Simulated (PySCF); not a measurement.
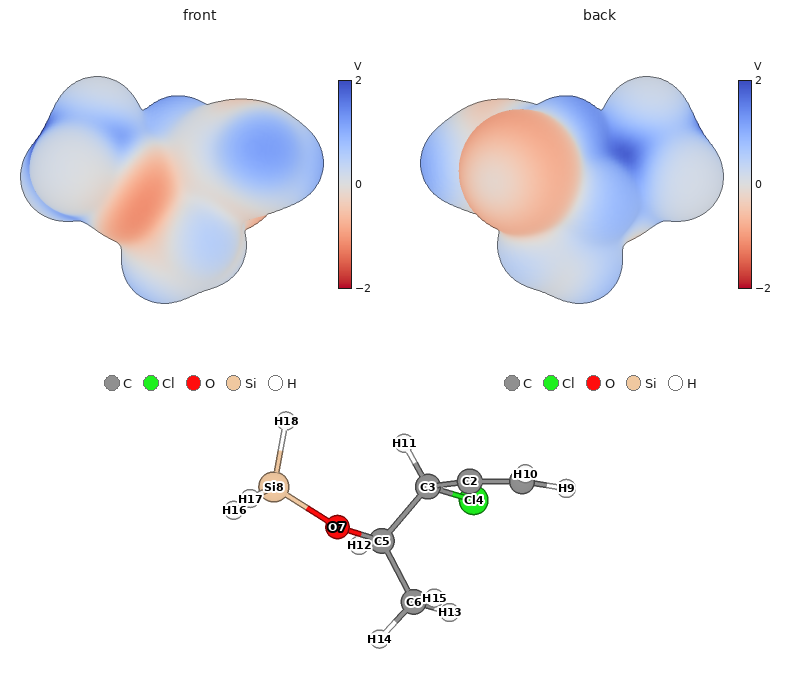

C5H10ClOSi (doublet). The electrostatic potential painted on the density surface at 0.002 e/bohr³, seen from the front and from behind; red is negative and blue positive. The bare structure is drawn below in the same view.

Geometry: GFN2-xTB.

Theory: UKS B3LYP, pcH-1 on C Cl H O Si, non-relativistic, mean-field spin-orbit, GIAO in PySCF 2.14.0, density-fitted response routines.

```yaml
atoms:
  - { symbol: C, position_ang: [-2.6827, 0.8836, 0.8807] }
  - { symbol: C, position_ang: [-1.4967, 0.3857, 0.8627] }
  - { symbol: C, position_ang: [-0.4948, -0.5698, 0.8069] }
  - { symbol: Cl, position_ang: [-1.3000, -2.3670, 0.7996] }
  - { symbol: C, position_ang: [0.3999, -0.5374, -0.4406] }
  - { symbol: C, position_ang: [-0.4094, -0.4199, -1.7256] }
  - { symbol: O, position_ang: [1.2553, 0.5635, -0.3423] }
  - { symbol: Si, position_ang: [2.6807, 0.7272, 0.4095] }
  - { symbol: H, position_ang: [-3.5791, 0.2683, 0.8685] }
  - { symbol: H, position_ang: [-2.8640, 1.9484, 0.9196] }
  - { symbol: H, position_ang: [0.1046, -0.6291, 1.7154] }
  - { symbol: H, position_ang: [0.9868, -1.4652, -0.4577] }
  - { symbol: H, position_ang: [-1.1084, -1.2474, -1.8005] }
  - { symbol: H, position_ang: [0.2634, -0.4370, -2.5786] }
  - { symbol: H, position_ang: [-0.9564, 0.5192, -1.7285] }
  - { symbol: H, position_ang: [3.6235, -0.3064, -0.0278] }
  - { symbol: H, position_ang: [3.0188, 2.0656, -0.0403] }
  - { symbol: H, position_ang: [2.5499, 0.6238, 1.8676] }
```

### Where is the surface potential most negative and most positive?

The most negative region (about −1.0 V, or −23 kcal/mol for a unit charge) lies over O7, the most positive (about +1.8 V, or +42 kcal/mol for a unit charge) over Si8. O7 is a likely acceptor of a hydrogen bond.

Run time: the PySCF run behind this (18 atoms in its input) took 2.2 min on one thread of Arm Neoverse V2, with a peak memory of 1.1 GiB. The host was shared with other jobs, which can slow a run.
